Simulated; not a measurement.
# Run report: KI, geometry relaxation

KI (Potassium Iodide), SMILES [K][I], computed with CAM-B3LYP/def2-TZVP, RKS, core potentials def2-TZVP.

Figures and captions count atoms from 1; the log counts them from 0 in places.

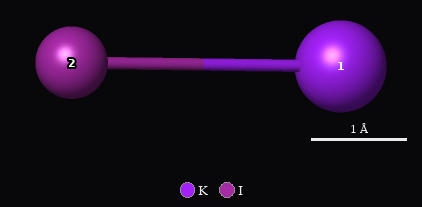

**Figure 1.** The structure as given in the input (ball-and-stick view, seen at a tilt; atoms are numbered from 1 in the order of the input). Sticks mark near contacts.

**The input**
```yaml
crystal:
  periodic: [false, false, false]
  atoms:
    - {symbol: K, position_ang: [0.000000, 0.000000, 0.000000]}
    - {symbol: I, position_ang: [0.000000, 0.000000, 3.047844]}
basis:
  gaussian:
    orbitals: def2-TZVP
hamiltonian:
  xc: {name: CAM-B3LYP, parameters: {omega: 1/bohr}}
relax:
  f_tol: 0.002
```

Run as:
```bash
dft run molecule.yaml --threads 1 --pin off --max-ram 3480MiB --events-out events.jsonl --progress --plain --runs-dir runs
```

**Output**
```
The last accepted step is kept in runs//last_step.txt (removed where the run ends without a failure and the disk answers)
Functional definition: CAM-B3LYP
  name "CAM-B3LYP"
  parameter alpha = 0.19
  parameter beta = 0.46
  parameter omega = 0.33/bohr
  parameter ac = 0.81
  exchange = (1 - alpha - beta)*b88_x + beta*b88_x_sr(omega) + alpha*exact_x + beta*exact_x_lr(omega)
  correlation = (1 - ac)*vwn5_c + ac*lyp_c
  with omega = 1/bohr from the input
736 factors; their error is unknown
520 factors; integrals over basis functions are off by at most 4.8e-5 eV
mean field evaluation 1: about -24427.9828 eV, gradient 1.4e1 eV
mean field evaluation 2: about -24428.5467 eV, gradient 1.1e1 eV
mean field evaluation 4: about -24428.7732 eV, gradient 1.8e-1 eV
mean field evaluation 8: about -24429.0459 eV, gradient 5.3e-1 eV
mean field evaluation 16: about -24429.0461 eV, gradient 1.7e-5 eV
mean field -24429.04606999 eV, -897.7508844701 hartree, gradient 1.6e-5 eV, S^2 0.000000; 0 other end points of the search recorded, 0 dependent functions left out
the calculation of the forces begins
reference -24429.04617304 eV, -897.7508882569 hartree; 22, 22 occupied and 61, 61 virtual orbitals, 736 factors
relax step   1: F+E_penalty+E_count = -24429.04606999 eV  Δ(F+E_penalty+E_count) = +0.000e0 eV  max|allowed force component| = 1.516e-1 eV/Å  Δτ_max = 0.0000 Å  (28 SCF iters, accepted)
these checks for a lower state are left out or cut short: starts, cluster_reference, orbital_swaps, neighbouring_geometries, increment
736 factors; their error is unknown
520 factors; integrals over basis functions are off by at most 4.9e-5 eV
mean field -24429.04843360 eV, -897.7509713311 hartree, gradient 1.2e-5 eV, S^2 0.000000; 0 other end points of the search recorded, 0 dependent functions left out
the calculation of the forces begins
reference -24429.04853691 eV, -897.7509751278 hartree; 22, 22 occupied and 61, 61 virtual orbitals, 736 factors
relax step   2: F+E_penalty+E_count = -24429.04843360 eV  Δ(F+E_penalty+E_count) = -2.364e-3 eV  max|allowed force component| = 6.250e-2 eV/Å  Δτ_max = 0.0111 Å  (33 SCF iters, accepted)
these checks for a lower state are left out or cut short: starts, cluster_reference, orbital_swaps, neighbouring_geometries, increment
736 factors; their error is unknown
520 factors; integrals over basis functions are off by at most 4.9e-5 eV
mean field evaluation 32: about -24429.0489 eV, gradient 1.3e-5 eV
mean field -24429.04894536 eV, -897.7509901380 hartree, gradient 1.3e-5 eV, S^2 0.000000; 0 other end points of the search recorded, 0 dependent functions left out
the calculation of the forces begins
reference -24429.04904888 eV, -897.7509939422 hartree; 22, 22 occupied and 61, 61 virtual orbitals, 736 factors
relax step   3: F+E_penalty+E_count = -24429.04894536 eV  Δ(F+E_penalty+E_count) = -5.118e-4 eV  max|allowed force component| = 2.143e-3 eV/Å  Δτ_max = 0.0086 Å  (33 SCF iters, accepted)
these checks for a lower state are left out or cut short: starts, cluster_reference, orbital_swaps, neighbouring_geometries, increment
736 factors; their error is unknown
520 factors; integrals over basis functions are off by at most 4.9e-5 eV
mean field -24429.04894599 eV, -897.7509901609 hartree, gradient 1.3e-5 eV, S^2 0.000000; 0 other end points of the search recorded, 0 dependent functions left out
the calculation of the forces begins
reference -24429.04904950 eV, -897.7509939649 hartree; 22, 22 occupied and 61, 61 virtual orbitals, 736 factors
relax step   4: F+E_penalty+E_count = -24429.04894599 eV  Δ(F+E_penalty+E_count) = -6.240e-7 eV  max|allowed force component| = 5.583e-5 eV/Å  Δτ_max = 0.0003 Å  (33 SCF iters, accepted)
```

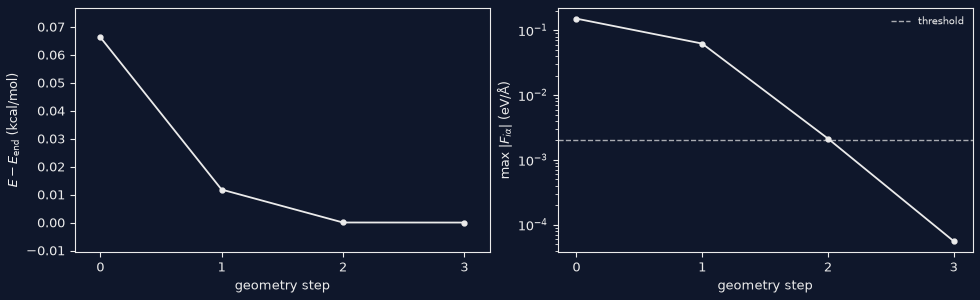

**Figure 2.** Progress of the relaxation, step by step (the first geometry is step 0 here and step 1 in the log).

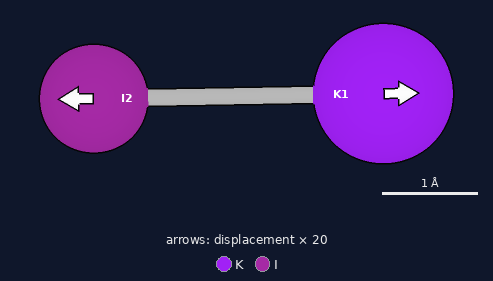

**Figure 3.** The starting structure with the displacements as white arrows, magnified 20 times (ball-and-stick view, seen at a tilt). The two geometries are laid on each other by the best rigid fit. The largest moves after the best rigid fit, 0.019 Å, are those of K1 and I2. By element the largest moves are I 0.019 Å, K 0.019 Å. Distances before and after: K1–I2 3.048 → 3.087 Å. Over 3 geometry steps the energy falls by 0.07 kcal/mol. The largest force component goes from 0.15 to under 0.0001 eV/Å. (Atoms are counted from 1 in the order of the input.)

```
736 factors; their error is unknown
520 factors; integrals over basis functions are off by at most 4.9e-5 eV
mean field -24429.04894599 eV, -897.7509901609 hartree, gradient 1.3e-5 eV, S^2 0.000000; 1 other end points of the search recorded, 0 dependent functions left out
the calculation of the forces begins
reference -24429.04904950 eV, -897.7509939649 hartree; 22, 22 occupied and 61, 61 virtual orbitals, 736 factors
Total energy: -24429.04904950 eV, -897.7509939649 hartree
Atom 0 at    -0.000000    -0.000000    -0.019369 Å, force    -0.000000     0.000000     0.000056 eV/Å
Atom 1 at     0.000000     0.000000     3.067213 Å, force     0.000000    -0.000000    -0.000056 eV/Å
Dipole moment:     0.000000    -0.000000    -2.395304 e Å
```

**Trajectory as extended XYZ (Å, eV, eV/Å), 4 frames, from step=1 to step=4**
```
2
Properties=species:S:1:pos:R:3:forces:R:3 step=1 energy=-24429.04607
K     0.0000    0.0000    0.0000    0.0000   0.0000  -0.1516
I     0.0000    0.0000    3.0478    0.0000   0.0000   0.1516
2
Properties=species:S:1:pos:R:3:forces:R:3 step=2 energy=-24429.04843
K     0.0000    0.0000   -0.0111    0.0000   0.0000  -0.0625
I     0.0000    0.0000    3.0589    0.0000   0.0000   0.0625
2
Properties=species:S:1:pos:R:3:forces:R:3 step=3 energy=-24429.04894
K     0.0000    0.0000   -0.0197    0.0000   0.0000   0.0021
I     0.0000    0.0000    3.0675    0.0000   0.0000  -0.0021
2
Properties=species:S:1:pos:R:3:forces:R:3 step=4 energy=-24429.04895
K     0.0000    0.0000   -0.0194    0.0000   0.0000   0.0001
I     0.0000    0.0000    3.0672    0.0000   0.0000  -0.0001
```

**Summary**

- outcome: converged
- total energy: −897.750994 hartree
- basis functions: 83
- largest force: 0.000 eV/Å
- SCF solution under orbital rotations: stable
- dipole moment: 11.51 D
- hardware: 1 thread of Arm Neoverse N1, 24 GiB of memory available, shared host
- wall time: 29 s
- peak memory: 0.19 GiB
